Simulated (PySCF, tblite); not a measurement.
**C4H12BPS: geometry, infrared bands and NMR shifts**

Wanted: the infrared bands and NMR shifts of C4H12BPS (`C=CCCS[BH2-][PH3+]`), by calculation.

Programs: tblite 0.8.0 and PySCF 2.14.0, with density-fitted response routines of our own. Each step states its level of theory. These are calculated values for one molecule in the gas phase, unless marked as measured. Atoms are numbered from 0 throughout.

## Step 1: Starting geometry

19 atoms, charge 0, multiplicity 1; geometry from: force field or distance geometry start.

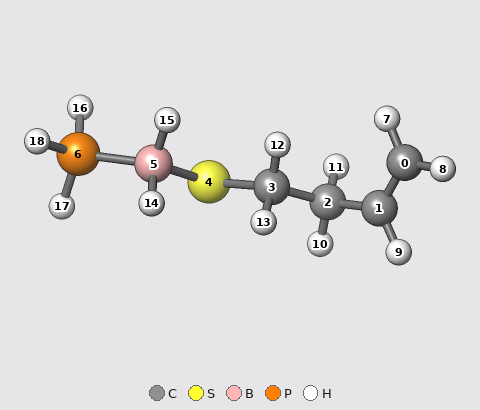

As it starts; carbon grey, sulfur yellow, boron pink, phosphorus orange, hydrogen white, atoms numbered.

## Step 2: Geometry optimisation with GFN2-xTB

What the job is given:

```
{"job": {"kind": "relax", "xc": "GFN2-xTB", "basis": "xTB"}, "charge": 0, "multiplicity": 1}
C      3.601400    -0.036300    -0.340400
C      2.916400    -0.228900     0.788700
C      1.567600    -0.872700     0.815800
C      0.500000     0.080000     0.228400
S     -1.142100    -0.720500     0.332900
B     -2.075700     0.742000    -0.455100
P     -3.913000     0.329100    -0.561100
H      3.173200    -0.312000    -1.293100
H      4.585800     0.411200    -0.314100
H      3.380500     0.040300     1.745900
H      1.289100    -1.115600     1.861800
H      1.578500    -1.820700     0.234000
H      0.734700     0.303900    -0.813900
H      0.492200     1.016600     0.820300
H     -1.932000     1.725300     0.221000
H     -1.657300     0.950700    -1.537300
H     -4.088700    -0.818800    -1.349500
H     -4.414800     0.078300     0.736100
H     -4.605700     1.411100    -1.127900
```

Started as:

```
OMP_NUM_THREADS=1 python probes_run.py task.json out
```

The driver reads the jobs from task.json and runs them one after another.

What it wrote:

```text
step      E/eV     max force
  0    -588.62597    1.055
  1    -588.71443    0.856
  2    -588.84035    0.857
  3    -588.90148    0.590
  4    -588.94064    0.320
  5    -588.95610    0.282
  6    -588.96641    0.200
  7    -588.97144    0.170
  8    -588.97734    0.173
  9    -588.98369    0.208
 10    -588.98937    0.149
 11    -588.99239    0.088
 12    -588.99378    0.075
 13    -588.99495    0.082
 14    -588.99647    0.095
 15    -588.99818    0.115
 16    -588.99984    0.092
 17    -589.00135    0.094
 18    -589.00275    0.110
 19    -589.00386    0.083
 20    -589.00457    0.065
 21    -589.00503    0.046
 22    -589.00550    0.069
 23    -589.00607    0.081
 24    -589.00670    0.061
 25    -589.00728    0.066
 26    -589.00784    0.062
 27    -589.00853    0.085
 28    -589.00947    0.113
 29    -589.01058    0.101
 30    -589.01162    0.062
 31    -589.01253    0.071
 32    -589.01355    0.091
 33    -589.01486    0.104
 34    -589.01631    0.091
 35    -589.01769    0.077
 36    -589.01914    0.086
 37    -589.02116    0.129
 38    -589.02429    0.172
 39    -589.02825    0.185
 40    -589.03178    0.141
 41    -589.03406    0.133
 42    -589.03569    0.134
 43    -589.03705    0.121
 44    -589.03882    0.115
 45    -589.04038    0.080
 46    -589.04144    0.082
 47    -589.04243    0.076
 48    -589.04376    0.076
 49    -589.04495    0.069
 50    -589.04607    0.112
 51    -589.04732    0.133
 52    -589.04875    0.107
 53    -589.04980    0.059
 54    -589.05027    0.104
 55    -589.05072    0.060
 56    -589.05102    0.045
 57    -589.05160    0.049
 58    -589.05190    0.046
 59    -589.05234    0.050
 60    -589.05279    0.048
 61    -589.05342    0.045
 62    -589.05407    0.072
 63    -589.05477    0.064
 64    -589.05549    0.065
 65    -589.05634    0.058
 66    -589.05738    0.070
 67    -589.05862    0.078
 68    -589.05994    0.082
 69    -589.06117    0.083
 70    -589.06207    0.110
 71    -589.06288    0.074
 72    -589.06352    0.055
 73    -589.06414    0.055
 74    -589.06442    0.051
 75    -589.06480    0.040
 76    -589.06506    0.036
 77    -589.06535    0.037
 78    -589.06562    0.053
 79    -589.06590    0.048
 80    -589.06614    0.044
 81    -589.06635    0.048
 82    -589.06654    0.045
 83    -589.06676    0.042
 84    -589.06704    0.054
 85    -589.06739    0.053
 86    -589.06775    0.040
 87    -589.06800    0.056
 88    -589.06815    0.039
 89    -589.06832    0.034
 90    -589.06853    0.029
 91    -589.06876    0.050
 92    -589.06903    0.061
 93    -589.06938    0.071
 94    -589.06985    0.067
 95    -589.07048    0.063
 96    -589.07121    0.055
 97    -589.07187    0.122
 98    -589.07206    0.084
 99    -589.07277    0.109
100    -589.07322    0.076
101    -589.07376    0.048
102    -589.07399    0.052
103    -589.07425    0.034
104    -589.07441    0.039
105    -589.07453    0.021
106    -589.07461    0.025
107    -589.07477    0.044
108    -589.07501    0.054
109    -589.07533    0.051
110    -589.07563    0.039
111    -589.07590    0.034
112    -589.07617    0.044
113    -589.07650    0.061
114    -589.07688    0.061
115    -589.07727    0.065
116    -589.07768    0.068
117    -589.07820    0.064
118    -589.07884    0.065
119    -589.07947    0.053
120    -589.08000    0.049
121    -589.08052    0.062
122    -589.08118    0.076
123    -589.08203    0.153
124    -589.08318    0.151
125    -589.08498    0.117
126    -589.08695    0.123
127    -589.08953    0.105
128    -589.09289    0.220
129    -589.09883    0.216
130    -589.10538    0.194
131    -589.11239    0.258
132    -589.11523    0.228
133    -589.12055    0.188
134    -589.12565    0.163
135    -589.13143    0.241
136    -589.13243    0.241
137    -589.14046    0.187
138    -589.14485    0.206
139    -589.15044    0.129
140    -589.15797    0.215
141    -589.16317    0.218
142    -589.16884    0.226
143    -589.17491    0.198
144    -589.17562    0.327
145    -589.18615    0.200
146    -589.19173    0.258
147    -589.19895    0.160
148    -589.20201    0.168
149    -589.20744    0.194
150    -589.20998    0.275
151    -589.21574    0.135
152    -589.21811    0.139
153    -589.22116    0.168
154    -589.22334    0.121
155    -589.22486    0.093
156    -589.22601    0.079
157    -589.22676    0.083
158    -589.22736    0.060
159    -589.22800    0.048
160    -589.22846    0.063
161    -589.22912    0.076
162    -589.22977    0.074
163    -589.23061    0.080
164    -589.23166    0.081
165    -589.23297    0.081
166    -589.23427    0.077
167    -589.23534    0.063
168    -589.23616    0.073
169    -589.23681    0.065
170    -589.23742    0.059
171    -589.23801    0.062
172    -589.23865    0.057
173    -589.23919    0.056
174    -589.23971    0.055
175    -589.24020    0.056
176    -589.24091    0.062
177    -589.24158    0.064
178    -589.24232    0.067
179    -589.24292    0.067
180    -589.24348    0.059
181    -589.24407    0.051
182    -589.24451    0.056
183    -589.24520    0.046
184    -589.24592    0.055
185    -589.24662    0.051
186    -589.24712    0.056
187    -589.24747    0.059
188    -589.24775    0.039
189    -589.24797    0.035
190    -589.24814    0.026
191    -589.24827    0.031
192    -589.24837    0.031
193    -589.24848    0.028
194    -589.24866    0.033
195    -589.24890    0.034
196    -589.24918    0.037
197    -589.24943    0.032
198    -589.24963    0.028
199    -589.24983    0.031
200    -589.25005    0.035
201    -589.25025    0.029
202    -589.25039    0.022
203    -589.25050    0.024
204    -589.25063    0.029
205    -589.25082    0.035
206    -589.25103    0.032
207    -589.25123    0.032
208    -589.25139    0.032
209    -589.25156    0.032
210    -589.25175    0.042
211    -589.25196    0.037
212    -589.25211    0.028
213    -589.25219    0.017
214    -589.25224    0.013
215    -589.25227    0.013
216    -589.25229    0.013
217    -589.25231    0.011
218    -589.25232    0.007
```

Along the way: (not every step is listed)

| step | energy from step 0 (eV) | largest force (eV/Å) |
| --- | --- | --- |
| 0 | 0.0000 | 1.0548 |
| 1 | -0.0885 | 0.8559 |
| 2 | -0.2144 | 0.8568 |
| 3 | -0.2755 | 0.5898 |
| 4 | -0.3147 | 0.3204 |
| 5 | -0.3301 | 0.2816 |
| 6 | -0.3404 | 0.1997 |
| 7 | -0.3455 | 0.1695 |
| 8 | -0.3514 | 0.1726 |
| 28 | -0.3835 | 0.1128 |
| 48 | -0.4178 | 0.0757 |
| 68 | -0.4340 | 0.0825 |
| 88 | -0.4422 | 0.0386 |
| 108 | -0.4490 | 0.0545 |
| 128 | -0.4669 | 0.2198 |
| 148 | -0.5760 | 0.1684 |
| 168 | -0.6102 | 0.0733 |
| 188 | -0.6218 | 0.0392 |
| 208 | -0.6254 | 0.0318 |
| 213 | -0.6262 | 0.0173 |
| 214 | -0.6263 | 0.0133 |
| 215 | -0.6263 | 0.0125 |
| 216 | -0.6263 | 0.0132 |
| 217 | -0.6263 | 0.0112 |
| 218 | -0.6264 | 0.0066 |

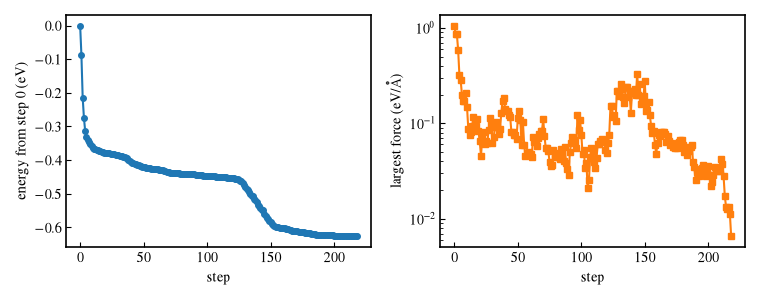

Energy and largest force along the relaxation.

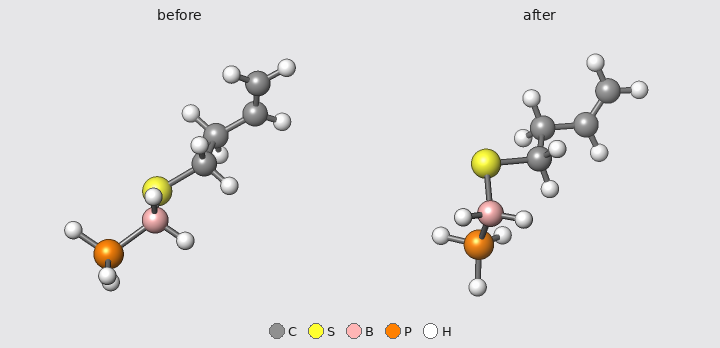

Before and after, at one scale.

Distances of close pairs at the start and the end, largest changes first:

| bond | before (Å) | after (Å) | change (Å) |
| --- | --- | --- | --- |
| B5–P6 | 1.886 | 1.929 | +0.043 |
| P6–H17 | 1.413 | 1.378 | -0.035 |
| P6–H16 | 1.404 | 1.376 | -0.027 |
| C2–C3 | 1.547 | 1.524 | -0.022 |
| C2–H11 | 1.112 | 1.090 | -0.022 |
| B5–H14 | 1.202 | 1.180 | -0.022 |
| S4–B5 | 1.906 | 1.923 | +0.017 |
| C0–C1 | 1.335 | 1.319 | -0.015 |

The final coordinates are the input of the step that follows.

## Step 3: Vibrational analysis with GFN2-xTB

What the job is given:

```
{"job": {"kind": "ir", "xc": "GFN2-xTB", "basis": "xTB"}, "charge": 0, "multiplicity": 1}
C      3.629298    -0.364433     0.648389
C      2.341580    -0.335037     0.933734
C      1.262715    -0.845727     0.031930
C      0.312064     0.279920    -0.359387
S     -1.028528    -0.342880    -1.439580
B     -2.251636     1.135035    -1.306112
P     -3.068740     0.320168     0.239904
H      3.992823    -0.780996    -0.276668
H      4.374543     0.017666     1.325344
H      2.000218     0.090698     1.869693
H      0.692006    -1.625980     0.544253
H      1.693756    -1.280781    -0.870341
H      0.841024     1.057195    -0.911491
H     -0.143807     0.728293     0.530829
H     -1.718242     2.155614    -1.048068
H     -3.026954     1.140448    -2.195947
H     -3.621692    -0.905464    -0.053096
H     -2.195779    -0.059853     1.236765
H     -4.094455     0.779006     1.092388
```

What it wrote:

```text
mode    cm-1     km/mol
  1      33.1      1.71
  2      51.0      0.54
  3      68.9      0.42
  4     141.9      3.10
  5     152.1      0.42
  6     172.0     42.22
  7     247.9      5.24
  8     291.7      2.22
  9     319.5      1.12
 10     421.9     11.79
 11     431.9      5.16
 12     435.1      6.54
 13     551.9      3.94
 14     618.2      4.40
 15     638.4      0.18
 16     727.2      4.75
 17     772.1      0.12
 18     785.6      0.63
 19     861.5      1.28
 20     897.8     12.79
 21     912.1    198.96
 22     930.7      2.46
 23     971.8      5.66
 24    1024.0     13.22
 25    1045.7     50.67
 26    1066.2     13.57
 27    1073.8    164.09
 28    1074.3      5.64
 29    1106.5     21.40
 30    1160.0     40.02
 31    1171.8      1.50
 32    1219.9      9.51
 33    1247.6      0.84
 34    1287.8      1.40
 35    1315.3     15.10
 36    1414.5      3.66
 37    1456.7      0.24
 38    1477.9      1.40
 39    1719.9     13.72
 40    2140.1    633.28
 41    2402.4     88.61
 42    2436.6     82.96
 43    2537.3     76.02
 44    2560.0     85.69
 45    2893.5     33.52
 46    2950.7     23.46
 47    2979.8     22.04
 48    3003.9     13.18
 49    3043.3     45.66
 50    3099.9     20.23
 51    3125.2     52.52
```

The strongest bands and the atoms that carry them (share of the mass-weighted mode):

| cm⁻¹ | km/mol | atoms |
| --- | --- | --- |
| 912 | 199.0 | H15 43 %, H14 37 %, B5 11 % |
| 1074 | 164.1 | H16 37 %, H18 35 %, H17 12 % |
| 2140 | 633.3 | H18 97 % |
| 2402 | 88.6 | H17 91 % |
| 2437 | 83.0 | H16 91 % |
| 2537 | 76.0 | H14 64 %, H15 32 % |
| 2560 | 85.7 | H15 61 %, H14 28 %, B5 10 % |
| 3125 | 52.5 | H8 56 %, H7 33 % |

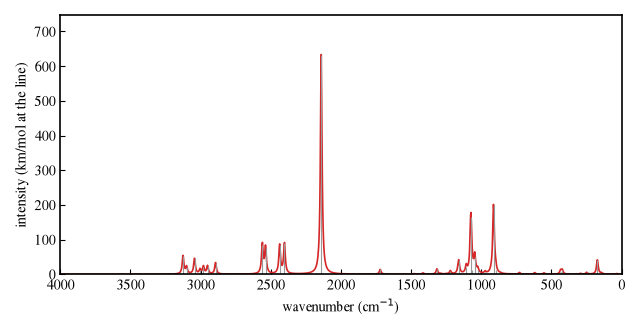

The infrared spectrum from these modes, unscaled. Lines are broadened to a width of 14 cm⁻¹ (Lorentzian).

## Step 4: NMR shieldings: PBE0/pcSseg-1

Same as in step 3 but for these lines:

```diff
@@ -1,2 +1,2 @@
-{"job": {"kind": "ir", "xc": "GFN2-xTB", "basis": "xTB"}, "charge": 0, "multiplicity": 1}
+{"job": {"kind": "nmr", "xc": "PBE0", "basis": "pcSseg-1"}, "charge": 0, "multiplicity": 1}
 C      3.629298    -0.364433     0.648389
```

Method: GIAO PBE0/pcSseg-1 NMR shielding, non-relativistic, gas phase.

What it wrote:

```text
coarse grid: 16120 points
cycle   1  E = -923.3470043245  dE =  6.230e-01  |g| = 4.154e-01  |ddm| = 3.831e+00
cycle   2  E = -923.3478157020  dE = -8.114e-04  |g| = 4.227e-01  |ddm| = 1.299e+00
cycle   3  E = -923.4044414845  dE = -5.663e-02  |g| = 4.016e-02  |ddm| = 6.975e-01
cycle   4  E = -923.4046930399  dE = -2.516e-04  |g| = 2.489e-02  |ddm| = 7.263e-02
cycle   5  E = -923.4048402718  dE = -1.472e-04  |g| = 8.090e-03  |ddm| = 3.184e-02
cycle   6  E = -923.4048560480  dE = -1.578e-05  |g| = 2.294e-03  |ddm| = 8.545e-03
cycle   7  E = -923.4048575142  dE = -1.466e-06  |g| = 3.603e-04  |ddm| = 3.291e-03
final grid: 144176 points
cycle   8  E = -923.4501337386  dE = -4.540e-05  |g| = 9.099e-03  |ddm| = 3.386e-02
cycle   9  E = -923.4501257493  dE =  7.989e-06  |g| = 1.066e-02  |ddm| = 1.910e-02
cycle  10  E = -923.4501553355  dE = -2.959e-05  |g| = 1.197e-03  |ddm| = 1.168e-02
cycle  11  E = -923.4501557097  dE = -3.742e-07  |g| = 2.844e-04  |ddm| = 1.506e-03
cycle  12  E = -923.4501557283  dE = -1.861e-08  |g| = 1.098e-04  |ddm| = 3.623e-04
cycle  13  E = -923.4501557313  dE = -3.059e-09  |g| = 2.931e-05  |ddm| = 1.424e-04
cycle  14  E = -923.4501557316  dE = -2.183e-10  |g| = 6.038e-06  |ddm| = 3.420e-05
converged SCF energy = -923.4501557316

GIAO shielding tensors (ppm)
atom      isotropic    diamagn.    paramagn.     s11        s22        s33       span
  0 C       64.662     251.508    -186.845    -47.148     83.963    157.172    204.320
  1 C       40.464     255.547    -215.083    -82.451     49.809    154.036    236.487
  2 C      144.597     247.205    -102.609    125.437    140.038    168.314     42.877
  3 C      143.796     252.950    -109.154    112.487    148.243    170.657     58.170
  4 S      622.035    1059.117    -437.082    489.213    545.328    831.565    342.352
  5 B      135.350     194.551     -59.201    123.988    129.908    152.155     28.167
  6 P      506.537     966.646    -460.109    477.262    489.090    553.260     75.998
  7 H       26.246      30.317      -4.071     22.695     25.375     30.670      7.974
  8 H       26.429      27.548      -1.118     23.427     25.275     30.587      7.160
  9 H       25.671      31.319      -5.648     22.855     24.580     29.577      6.722
 10 H       29.552      31.605      -2.053     25.314     30.426     32.915      7.601
 11 H       29.488      32.627      -3.139     24.899     29.405     34.160      9.261
 12 H       28.858      33.050      -4.192     23.463     28.556     34.555     11.092
 13 H       30.261      34.551      -4.290     25.494     31.929     33.360      7.866
 14 H       29.741      29.588       0.153     26.268     28.387     34.566      8.298
 15 H       29.280      30.745      -1.465     25.021     28.034     34.787      9.766
 16 H       27.910      30.187      -2.277     23.213     25.855     34.662     11.449
 17 H       28.399      31.675      -3.277     23.601     28.100     33.496      9.895
 18 H       26.741      27.476      -0.735     20.981     21.995     37.246     16.265
```

Wall time 46 s (1 thread of Arm Neoverse V1, shared host); peak memory 0.86 GiB.

Shifts follow as δ = σ(reference) − σ, with reference shieldings (ppm) from runs at the same level and on the same kind of geometry: 1H TMS 31.72, 13C TMS 186.9, 31P H3PO4 318.4, 11B BF3·OEt2 100.1, 33S CS2 504. The references are single molecules in the gas phase, so shifts against H2O, NH3, PH3, H3PO4 or CFCl3 are not on the usual liquid scales and can be off by tens of ppm. Atoms listed in one row are averaged.

| atoms | environment | σ (ppm) | δ (ppm) | δ scaled to CDCl3 |
| --- | --- | --- | --- | --- |
| C1 | alkene CH | 40.5 | 146.5 | 141.0 |
| C0 | terminal =CH2 carbon | 64.7 | 122.3 | 117.4 |
| C3 | sp3 CH2 bonded to S | 143.8 | 43.1 | 35.8 |
| C2 | allylic sp3 CH2 | 144.6 | 42.3 | 39.4 |
| H9 | hydrogen on an alkene CH | 25.67 | 6.05 | 5.81 |
| H7 | hydrogen on a terminal =CH2 carbon | 26.25 | 5.47 | 5.26 |
| H8 | hydrogen on a terminal =CH2 carbon | 26.43 | 5.29 | 5.09 |
| H16, H17, H18 | hydrogen on a phosphorus bonded to B | 27.68 | 4.03 | – |
| H14, H15 | hydrogen on a boron bonded to P, S | 29.51 | 2.21 | – |
| H10, H11 | hydrogen on an allylic sp3 CH2 | 29.52 | 2.20 | 2.18 |
| H12, H13 | hydrogen on an sp3 CH2 bonded to S | 29.56 | 2.16 | 2.14 |
| S4 | sulfur bonded to C, B | 622 | -118 | – |
| B5 | boron bonded to P, S, 2 H | 135.4 | -35.3 | – |
| P6 | phosphorus bonded to B, 3 H | 506.5 | -188.2 | – |

The scaled column applies a straight-line fit of computed shieldings to shifts measured in CDCl3, with any fitted terms for Cl, Br or S neighbours (root-mean-square error 0.16 ppm for H, 1.9 ppm for C).

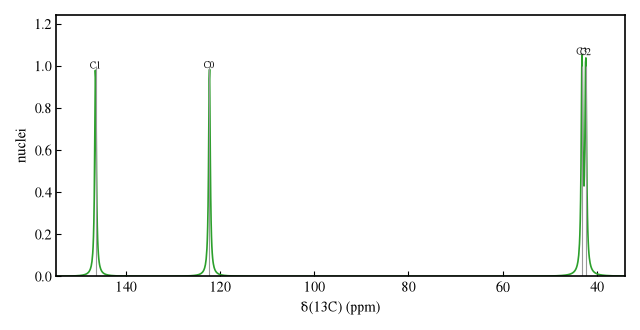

13C lines at the computed shifts, without couplings. Lines are broadened to a width of 0.42 ppm (Lorentzian).

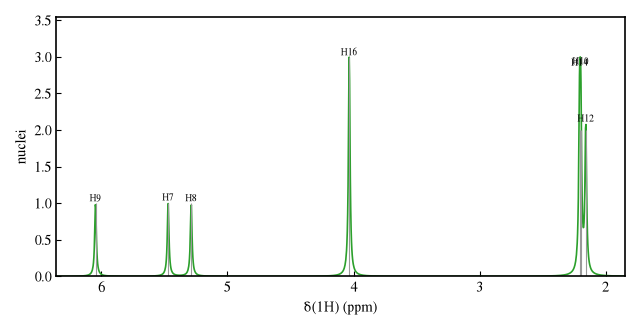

1H lines at the computed shifts, without couplings. Lines are broadened to a width of 0.02 ppm (Lorentzian).

The run also stored atomic charges by several schemes (e):

| atoms | Mulliken | IAO | Hirshfeld | ESP fit |
| --- | --- | --- | --- | --- |
| C0 | -0.14 | -0.32 | -0.11 | -0.50 |
| C1 | -0.24 | -0.13 | -0.04 | -0.16 |
| C2 | -0.15 | -0.26 | -0.08 | 0.05 |
| C3 | -0.35 | -0.32 | -0.07 | -0.23 |
| S4 | -0.20 | -0.06 | -0.07 | -0.37 |
| B5 | -0.29 | -0.51 | -0.09 | 0.19 |
| P6 | 0.07 | 0.57 | 0.27 | 0.21 |

Mulliken charges:

C0 -0.14; C1 -0.24; C2 -0.15; C3 -0.35; S4 -0.20; B5 -0.29; P6 0.07; H7 0.11; H8 0.11; H9 0.10; H10 0.13; H11 0.13; H12 0.17; H13 0.14; H14 0.07; H15 0.10; H16 0.10; H17 0.09; H18 0.05

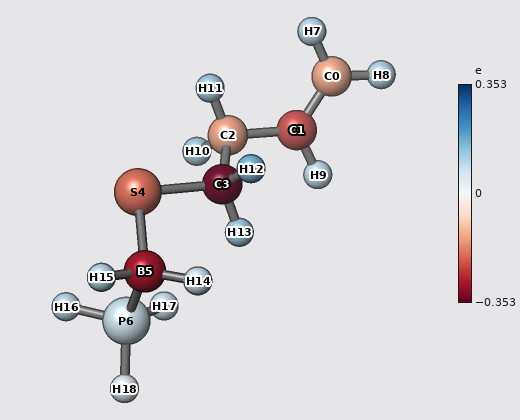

Mulliken charges, as colours on the atoms.

Mayer bond orders: C0–C1 1.99, C1–C2 1.04, C2–C3 1.00, C3–S4 0.99, S4–B5 0.81, B5–P6 0.74.

The fields below are evaluated on a grid from the run's orbitals.

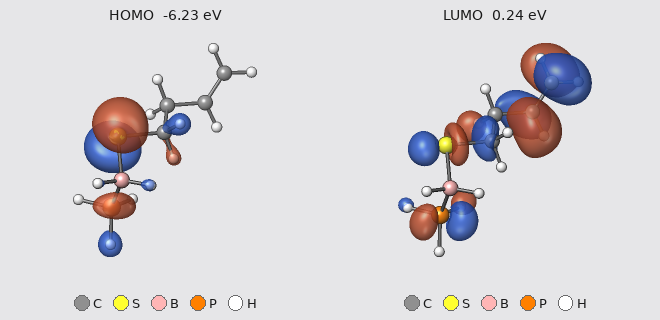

PBE0/pcSseg-1 orbitals near the gap, drawn at the value that encloses 70 % of each; the two colours are the two signs.

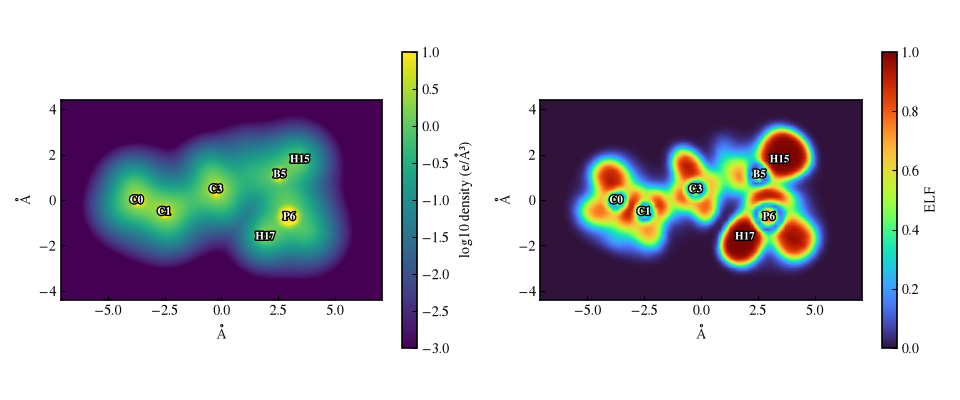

Density (left) and ELF (right) in a plane through or near 7 of the atoms.

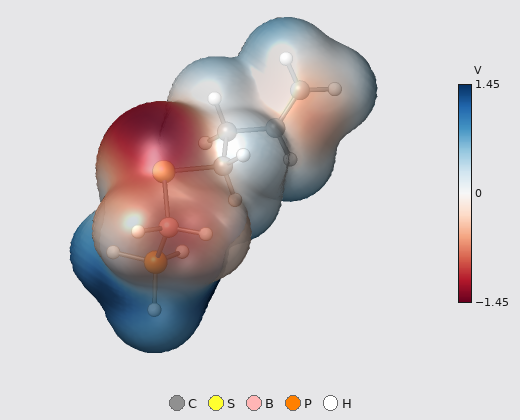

The potential that a unit positive charge feels on the 0.002 e/bohr³ surface, from -1.32 V near S4 to 1.45 V near H17.

## Step 5: Results

| quantity | value |
| --- | --- |
| strongest single infrared mode (GFN2-xTB) | 2140 cm⁻¹, 633 km/mol |
| zero-point energy (GFN2-xTB) | 92.2 kcal/mol |
| 13C shifts against TMS (PBE0/pcSseg-1) | 146.5, 122.3, 43.1, 42.3 ppm |
| 1H shifts against TMS (PBE0/pcSseg-1, means over atoms taken as alike) | 6.05, 5.47, 5.29, 4.03, 2.21, 2.20, 2.16 ppm |
| 33S shifts against CS2 (PBE0/pcSseg-1) | -118 ppm |
| 11B shifts against BF3·OEt2 (PBE0/pcSseg-1) | -35.3 ppm |
| 31P shifts against H3PO4 (PBE0/pcSseg-1) | -188.2 ppm |
| surface potential, least and greatest | -1.32 V and 1.45 V |

What this shows: Over 218 steps the energy fell by 0.626 eV; of the close pairs, B5–P6 changed most, 1.886 to 1.929 Å. All 51 modes are real, so the xTB geometry is a minimum. The strongest single mode, at 2140 cm⁻¹, moves mainly H18. Unscaled tight-binding wavenumbers are off by several per cent, some by more. Its intensities can rank the bands wrongly. C1 (alkene CH) lies farthest downfield among carbon, at 146.5 ppm; as expected for a trigonal carbon in a double bond. H9 (hydrogen on an alkene CH) lies farthest downfield among hydrogen, at 6.05 ppm; a vinylic proton, deshielded by the sp2 carbon and the C=C anisotropy. At PBE0/pcSseg-1: The widest tensor belongs to S4: span 342 ppm, with a paramagnetic part of -437 ppm.
